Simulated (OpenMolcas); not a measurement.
# A workflow on B2 (SMILES B#B)

Wanted: a single-point energy (ROHF/pcseg-0), then a single-point energy (CASSCF(6,8)/pcseg-0), then the energy (CASPT2(6,8)/pcseg-0), then the energy, then the energy (SC-NEVPT2(6,8)/pcseg-0), then a single-point energy, then the energy (MC-PDFT[tPBE](6,8)/pcseg-0) of B2. 

The results are computed with OpenMolcas 26.06.

## (1) Starting point

B2: 2 atoms, total charge 0, spin state triplet. SMILES: `B#B`. The B1–B2 distance was set to 2.459 Å, away from the relaxed value.

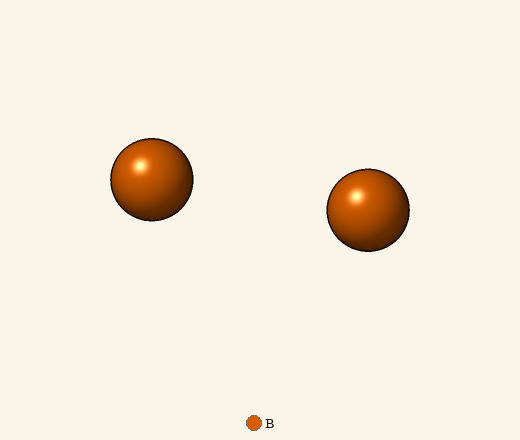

Viewed from a chosen angle; boron orange.

## (2) The energy at ROHF/pcseg-0 (run 1)

File step1.inp:

```
* B2 Hartree-Fock
&gateway
baslib=$CurrDir
coord
2
angstrom
B        0.000000       0.000000      -1.053880
B        0.000000       0.000000       1.405120
basis=pcseg-0
group=NoSym
&seward
&scf
uhf
spin=3
prorbitals=1 1
&rasscf
fileorb=$Project.UnaOrb
spin=3
nactel=2 0 0
inactive=4
ras2=2
outorbitals=Canonical
orblisting=Nothing
```

The basis set pcseg-0 is read from a file made from the Basis Set Exchange's data (not shown).

Started as:

```console
$ export MOLCAS_MEM=1860
$ pymolcas step1.inp > step1.log
```

Standard output:

```text
--- Start Module: gateway ---
[...]
--- Stop Module: gateway /rc=_RC_ALL_IS_WELL_ ---
[...]
      Basis functions           18
[...]
--- Start Module: scf ---
[...]
       Convergence after  21 Iterations
[...]
::    Total SCF energy                                -48.9395504836
[...]
      Total spin, S                                     1.0200289513
[...]
--- Stop Module: scf /rc=_RC_ALL_IS_WELL_ ---
--- Start Module: rasscf ---
[...]
      Number of active orbitals                  2
[...]
      Spin quantum number                      1.0
[...]
      Active orbitals                            2
[...]
      Number of CSFs                             1
[...]
      Number of root(s) required                 1
[...]
      Convergence after 11 iterations
[...]
      printout of CI-coefficients larger than  0.05 for root  1
      energy=     -48.931946
      conf/sym  11     Coeff  Weight
             1  uu   1.00000 1.00000
      Natural orbitals and occupation numbers for root  1
      sym 1:   1.000000   1.000000
      ************************************************************************************************************************
      *                                                    Final results                                                     *
[...]
::    RASSCF root number  1 Total energy:    -48.93194558
[...]
      Total electronic charge=   10.000000
      Total            charge=   -0.000000
[...]
      Dipole Moment (debye):
      Origin of the operator (angstrom)=    0.0000    0.0000    0.1756
                   X=  3.9167E-14               Y=  1.5964E-13               Z=  2.6074E-13           Total=  3.0823E-13
      Quadrupole Moment (debye*angstrom):
[...]
--- Stop Module: rasscf /rc=_RC_ALL_IS_WELL_ ---
[...]
```

Wall time 1.6 s (1 thread of Intel Xeon 6975P-C (Granite Rapids), shared host); peak memory 0.37 GiB.

## (3) The energy at CASSCF(6,8)/pcseg-0 (run 2)

File step2.input:

```
&gateway
 baslib = $CurrDir
 coord
 2
 angstrom
 B        0.000000       0.000000      -1.053880
 B        0.000000       0.000000       1.405120
 basis = pcseg-0
 group = NoSym

&seward

&rasscf
 fileorb = $CurrDir/step1.RasOrb
 spin = 3
 nactel = 6 0 0
 inactive = 2
 ras2 = 8
 orblisting = Nothing
 orbappear = Compact
```

The basis set pcseg-0 is read from a file made from the Basis Set Exchange's data (not shown).

Started as:

```console
$ export MOLCAS_MEM=1860
$ pymolcas step2.input > step2.log
```

Standard output:

```text
--- Start Module: gateway ---
[...]
--- Stop Module: gateway /rc=_RC_ALL_IS_WELL_ ---
--- Start Module: seward ---
[...]
      Basis functions           18
--- Stop Module: seward /rc=_RC_ALL_IS_WELL_ ---
--- Start Module: rasscf ---
[...]
      Number of active orbitals                  8
[...]
      Spin quantum number                      1.0
[...]
      Active orbitals                            8
[...]
      Number of CSFs                          1512
[...]
      Number of root(s) required                 1
[...]
      Convergence after  9 iterations
[...]
      printout of CI-coefficients larger than  0.05 for root  1
      energy=     -49.031167
      conf/sym  11111111     Coeff  Weight
             1  22uu0000  -0.90860 0.82556
            12  2u200u00  -0.15292 0.02338
            26  2udu000u  -0.09446 0.00892
            38  ud2u000u  -0.05022 0.00252
            46  2uud000u  -0.05643 0.00318
            68  udu20u00   0.09683 0.00938
[...]
      Natural orbitals and occupation numbers for root  1
      sym 1:   1.919130   1.854497   0.979027   0.935335   0.059249   0.113598   0.050180   0.088983
      ************************************************************************************************************************
      *                                                    Final results                                                     *
[...]
::    RASSCF root number  1 Total energy:    -49.03116678
[...]
      Total electronic charge=   10.000000
      Total            charge=   -0.000000
[...]
      Dipole Moment (debye):
      Origin of the operator (angstrom)=    0.0000    0.0000    0.1756
                   X= -4.9373E-14               Y= -1.8482E-13               Z= -2.2293E-13           Total=  2.9376E-13
      Quadrupole Moment (debye*angstrom):
[...]
--- Stop Module: rasscf /rc=_RC_ALL_IS_WELL_ ---
[...]
```

Run time: 1.3 s. Hardware: 1 thread of Intel Xeon 6975P-C (Granite Rapids), shared host; peak memory 0.37 GiB.

## (4) The energy at CASPT2(6,8)/pcseg-0 (run 3)

File step3.input:

```
* B2 CASPT2
&GATEWAY
BasLib=$CurrDir
Coord
2
angstrom
B        0.000000       0.000000      -1.053880
B        0.000000       0.000000       1.405120
Basis=pcseg-0
Group=NoSym
&SEWARD
&RASSCF
FileOrb=$CurrDir/step2.RasOrb
Spin=3
Nactel=6 0 0
Inactive=2
Ras2=8
OrbListing=Nothing
OrbAppear=Compact
&CASPT2
IPEA=0.25
Imaginary=0.1
Frozen=2
```

The basis set pcseg-0 is read from a file made from the Basis Set Exchange's data (not shown).

Started as:

```console
$ export MOLCAS_MEM=1860
$ pymolcas step3.input > step3.log
```

Standard output:

```text
--- Start Module: gateway ---
[...]
      Basis functions           18
[...]
--- Start Module: rasscf ---
[...]
      Number of active orbitals                  8
[...]
      Spin quantum number                      1.0
[...]
      Active orbitals                            8
[...]
      Number of CSFs                          1512
[...]
      Number of root(s) required                 1
[...]
      Convergence after  6 iterations
[...]
      printout of CI-coefficients larger than  0.05 for root  1
      energy=     -49.031167
      conf/sym  11111111     Coeff  Weight
             1  22uu0000  -0.90860 0.82556
            12  2u200u00  -0.15291 0.02338
            26  2udu000u  -0.09447 0.00892
            38  ud2u000u  -0.05022 0.00252
            46  2uud000u  -0.05643 0.00318
            68  udu20u00   0.09683 0.00938
[...]
      Natural orbitals and occupation numbers for root  1
      sym 1:   1.919135   1.854493   0.979023   0.935338   0.059250   0.113595   0.050182   0.088985
      ************************************************************************************************************************
      *                                                    Final results                                                     *
[...]
::    RASSCF root number  1 Total energy:    -49.03116678
[...]
      Total electronic charge=   10.000000
      Total            charge=   -0.000000
[...]
      Dipole Moment (debye):
      Origin of the operator (angstrom)=    0.0000    0.0000    0.1756
                   X= -4.1033E-14               Y= -1.8270E-13               Z= -8.9962E-13           Total=  9.1890E-13
      Quadrupole Moment (debye*angstrom):
[...]
      E2 (Variational):          -0.0182584836
      Total energy:             -49.0494252682
[...]
      Reference weight:           0.98854
[...]
::    CASPT2 Root  1     Total energy:    -49.04942527
[...]
```

Run time: 1.5 s. Hardware: 1 thread of Intel Xeon 6975P-C (Granite Rapids), shared host; peak memory 0.37 GiB.

## (5) A single-point energy at CASPT2[IPEA 0](6,8)/pcseg-0 (run 4)

File step4.inp:

```
* B2 CASPT2
>>> EXPORT MOLCAS_PRINT=2

&GATEWAY
 BasLib
 $CurrDir
 Coord
 2
 angstrom
 B        0.000000       0.000000      -1.053880
 B        0.000000       0.000000       1.405120
 Basis
 pcseg-0
 Group
 NoSym

&SEWARD

&RASSCF
 FileOrb
 $CurrDir/step2.RasOrb
 Spin
 3
 Nactel
 6 0 0
 Inactive
 2
 Ras2
 8
 OrbListing
 Nothing
 OrbAppear
 Compact

&CASPT2
 IPEA
 0
 Imaginary
 0.1
 Frozen
 2
```

The basis set pcseg-0 is read from a file made from the Basis Set Exchange's data (not shown).

Started as:

```console
$ export MOLCAS_MEM=1860
$ pymolcas step4.inp > step4.log
```

Standard output:

```text
--- Start Module: gateway ---
[...]
      Basis functions           18
[...]
--- Start Module: rasscf ---
[...]
      Number of active orbitals                  8
[...]
      Spin quantum number                      1.0
[...]
      Active orbitals                            8
[...]
      Number of CSFs                          1512
[...]
      Number of root(s) required                 1
[...]
      Convergence after  6 iterations
[...]
      printout of CI-coefficients larger than  0.05 for root  1
      energy=     -49.031167
      conf/sym  11111111     Coeff  Weight
             1  22uu0000  -0.90860 0.82556
            12  2u200u00  -0.15291 0.02338
            26  2udu000u  -0.09447 0.00892
            38  ud2u000u  -0.05022 0.00252
            46  2uud000u  -0.05643 0.00318
            68  udu20u00   0.09683 0.00938
[...]
      Natural orbitals and occupation numbers for root  1
      sym 1:   1.919135   1.854493   0.979023   0.935338   0.059250   0.113595   0.050182   0.088985
      ************************************************************************************************************************
      *                                                    Final results                                                     *
[...]
::    RASSCF root number  1 Total energy:    -49.03116678
[...]
      Total electronic charge=   10.000000
      Total            charge=   -0.000000
[...]
      Dipole Moment (debye):
      Origin of the operator (angstrom)=    0.0000    0.0000    0.1756
                   X= -4.1033E-14               Y= -1.8270E-13               Z= -8.9962E-13           Total=  9.1890E-13
      Quadrupole Moment (debye*angstrom):
[...]
      E2 (Variational):          -0.0200922606
      Total energy:             -49.0512590452
[...]
      Reference weight:           0.98608
[...]
::    CASPT2 Root  1     Total energy:    -49.05125905
[...]
```

It took 1.6 s on 1 thread of Intel Xeon 6975P-C (Granite Rapids), shared host; peak memory 0.37 GiB.

## (6) The energy at SC-NEVPT2(6,8)/pcseg-0 (run 5)

File step5.inp:

```
* B2 NEVPT2
&GATEWAY
BasLib = $CurrDir
Coord
2
angstrom
B        0.000000       0.000000      -1.053880
B        0.000000       0.000000       1.405120
Basis = pcseg-0
Group = NoSym
&SEWARD
&RASSCF
FileOrb = $CurrDir/step2.RasOrb
Spin = 3
Nactel = 6 0 0
Inactive = 2
Ras2 = 8
OrbListing = Nothing
OrbAppear = Compact
&CASPT2
SC-NEVPT2
Frozen = 2
```

The basis set pcseg-0 is read from a file made from the Basis Set Exchange's data (not shown).

Started as:

```console
$ export MOLCAS_MEM=1860
$ pymolcas step5.inp > step5.log
```

Standard output:

```text
[...]
      Basis functions           18
[...]
      Number of active orbitals                  8
[...]
      Spin quantum number                      1.0
[...]
      Active orbitals                            8
[...]
      Number of CSFs                          1512
[...]
      Number of root(s) required                 1
[...]
      Convergence after  6 iterations
[...]
      printout of CI-coefficients larger than  0.05 for root  1
      energy=     -49.031167
      conf/sym  11111111     Coeff  Weight
             1  22uu0000  -0.90860 0.82556
            12  2u200u00  -0.15291 0.02338
            26  2udu000u  -0.09447 0.00892
            38  ud2u000u  -0.05022 0.00252
            46  2uud000u  -0.05643 0.00318
            68  udu20u00   0.09683 0.00938
[...]
      Natural orbitals and occupation numbers for root  1
      sym 1:   1.919135   1.854493   0.979023   0.935338   0.059250   0.113595   0.050182   0.088985
      ************************************************************************************************************************
      *                                                    Final results                                                     *
[...]
::    RASSCF root number  1 Total energy:    -49.03116678
[...]
      Total electronic charge=   10.000000
      Total            charge=   -0.000000
[...]
      Dipole Moment (debye):
      Origin of the operator (angstrom)=    0.0000    0.0000    0.1756
                   X= -4.1033E-14               Y= -1.8270E-13               Z= -8.9962E-13           Total=  9.1890E-13
      Quadrupole Moment (debye*angstrom):
[...]
      E2 (Variational):          -0.0170842169
[...]
      E2 (Variational):          -0.0166414762
      Total energy:             -49.0478082608
[...]
      Reference weight:           0.99035
[...]
::    SC-NEVPT2 Root  1     Total energy:    -49.04780826
[...]
```

Wall time 1.9 s (1 thread of Intel Xeon 6975P-C (Granite Rapids), shared host); peak memory 0.37 GiB.

## (7) The energy at PC-NEVPT2(6,8)/pcseg-0 (run 6)

File step6.inp:

```
&GATEWAY
 BASLIB
 $CurrDir
 COORD
 2
 angstrom
 B        0.000000       0.000000      -1.053880
 B        0.000000       0.000000       1.405120
 BASIS
 pcseg-0
 GROUP
 NoSym

&SEWARD

&RASSCF
 FILEORB
 $CurrDir/step2.RasOrb
 SPIN
 3
 NACTEL
 6 0 0
 INACTIVE
 2
 RAS2
 8
 ORBLISTING
 Nothing
 ORBAPPEAR
 Compact

&CASPT2
 PC-NEVPT2
 FROZEN
 2
```

The basis set pcseg-0 is read from a file made from the Basis Set Exchange's data (not shown).

Started as:

```console
$ export MOLCAS_MEM=1860
$ pymolcas step6.inp > step6.log
```

Standard output:

```text
[...]
      Basis functions           18
[...]
      Number of active orbitals                  8
[...]
      Spin quantum number                      1.0
[...]
      Active orbitals                            8
[...]
      Number of CSFs                          1512
[...]
      Number of root(s) required                 1
[...]
      Convergence after  6 iterations
[...]
      printout of CI-coefficients larger than  0.05 for root  1
      energy=     -49.031167
      conf/sym  11111111     Coeff  Weight
             1  22uu0000  -0.90860 0.82556
            12  2u200u00  -0.15291 0.02338
            26  2udu000u  -0.09447 0.00892
            38  ud2u000u  -0.05022 0.00252
            46  2uud000u  -0.05643 0.00318
            68  udu20u00   0.09683 0.00938
[...]
      Natural orbitals and occupation numbers for root  1
      sym 1:   1.919135   1.854493   0.979023   0.935338   0.059250   0.113595   0.050182   0.088985
      ************************************************************************************************************************
      *                                                    Final results                                                     *
[...]
::    RASSCF root number  1 Total energy:    -49.03116678
[...]
      Total electronic charge=   10.000000
      Total            charge=   -0.000000
[...]
      Dipole Moment (debye):
      Origin of the operator (angstrom)=    0.0000    0.0000    0.1756
                   X= -4.1033E-14               Y= -1.8270E-13               Z= -8.9962E-13           Total=  9.1890E-13
      Quadrupole Moment (debye*angstrom):
[...]
      E2 (Variational):          -0.0170842169
[...]
      E2 (Variational):          -0.0166414762
      Total energy:             -49.0478082608
[...]
      Reference weight:           0.99035
[...]
::    PC-NEVPT2 Root  1     Total energy:    -49.04825100
[...]
```

Wall time 1.9 s (1 thread of Intel Xeon 6975P-C (Granite Rapids), shared host); peak memory 0.37 GiB.

## (8) The energy at MC-PDFT[tPBE](6,8)/pcseg-0 (run 7)

File step7.inp:

```
* B2 MC-PDFT
&GATEWAY
BasLib
$CurrDir
Coord
2
angstrom
B        0.000000       0.000000      -1.053880
B        0.000000       0.000000       1.405120
Basis
pcseg-0
Group
NoSym
&SEWARD
&RASSCF
FileOrb
$CurrDir/step2.RasOrb
Spin
3
Nactel
6 0 0
Inactive
2
Ras2
8
OrbListing
Nothing
OrbAppear
Compact
&MCPDFT
KSDFT
T:PBE
```

The basis set pcseg-0 is read from a file made from the Basis Set Exchange's data (not shown).

Started as:

```console
$ export MOLCAS_MEM=1860
$ pymolcas step7.inp > step7.log
```

Standard output:

```text
--- Start Module: gateway ---
[...]
--- Stop Module: gateway /rc=_RC_ALL_IS_WELL_ ---
[...]
      Basis functions           18
[...]
--- Start Module: rasscf ---
[...]
      Number of active orbitals                  8
[...]
      Spin quantum number                      1.0
[...]
      Active orbitals                            8
[...]
      Number of CSFs                          1512
[...]
      Number of root(s) required                 1
[...]
      Convergence after  6 iterations
[...]
      printout of CI-coefficients larger than  0.05 for root  1
      energy=     -49.031167
      conf/sym  11111111     Coeff  Weight
             1  22uu0000  -0.90860 0.82556
            12  2u200u00  -0.15291 0.02338
            26  2udu000u  -0.09447 0.00892
            38  ud2u000u  -0.05022 0.00252
            46  2uud000u  -0.05643 0.00318
            68  udu20u00   0.09683 0.00938
[...]
      Natural orbitals and occupation numbers for root  1
      sym 1:   1.919135   1.854493   0.979023   0.935338   0.059250   0.113595   0.050182   0.088985
      ************************************************************************************************************************
      *                                                    Final results                                                     *
[...]
::    RASSCF root number  1 Total energy:    -49.03116678
[...]
      Total electronic charge=   10.000000
      Total            charge=   -0.000000
[...]
      Dipole Moment (debye):
      Origin of the operator (angstrom)=    0.0000    0.0000    0.1756
                   X= -4.1033E-14               Y= -1.8270E-13               Z= -8.9962E-13           Total=  9.1890E-13
      Quadrupole Moment (debye*angstrom):
[...]
--- Stop Module: rasscf /rc=_RC_ALL_IS_WELL_ ---
--- Start Module: mcpdft ---
[...]
::    MCPDFT root number  1 Total energy:    -49.15690630
[...]
```

Wall time 1.4 s (1 thread of Intel Xeon 6975P-C (Granite Rapids), shared host); peak memory 0.37 GiB.

## (9) Results

| quantity | value |
| --- | --- |
| run 1, ROHF/pcseg-0: total energy | -48.93195 Eh |
| run 1, ROHF/pcseg-0: dipole moment | 0.00 D |
| run 2, CASSCF(6,8)/pcseg-0: total energy | -49.03117 Eh |
| run 2, CASSCF(6,8)/pcseg-0: dipole moment (CASSCF density) | 0.00 D |
| run 3, CASPT2(6,8)/pcseg-0: total energy | -49.04943 Eh |
| run 3, CASPT2(6,8)/pcseg-0: dipole moment (CASSCF density) | 0.00 D |
| run 4, CASPT2[IPEA 0](6,8)/pcseg-0: total energy | -49.05126 Eh |
| run 4, CASPT2[IPEA 0](6,8)/pcseg-0: dipole moment (CASSCF density) | 0.00 D |
| run 5, SC-NEVPT2(6,8)/pcseg-0: total energy | -49.04781 Eh |
| run 5, SC-NEVPT2(6,8)/pcseg-0: dipole moment (CASSCF density) | 0.00 D |
| run 6, PC-NEVPT2(6,8)/pcseg-0: total energy | -49.04825 Eh |
| run 6, PC-NEVPT2(6,8)/pcseg-0: dipole moment (CASSCF density) | 0.00 D |
| run 7, MC-PDFT[tPBE](6,8)/pcseg-0: total energy | -49.15691 Eh |
| run 7, MC-PDFT[tPBE](6,8)/pcseg-0: dipole moment (CASSCF density) | 0.00 D |
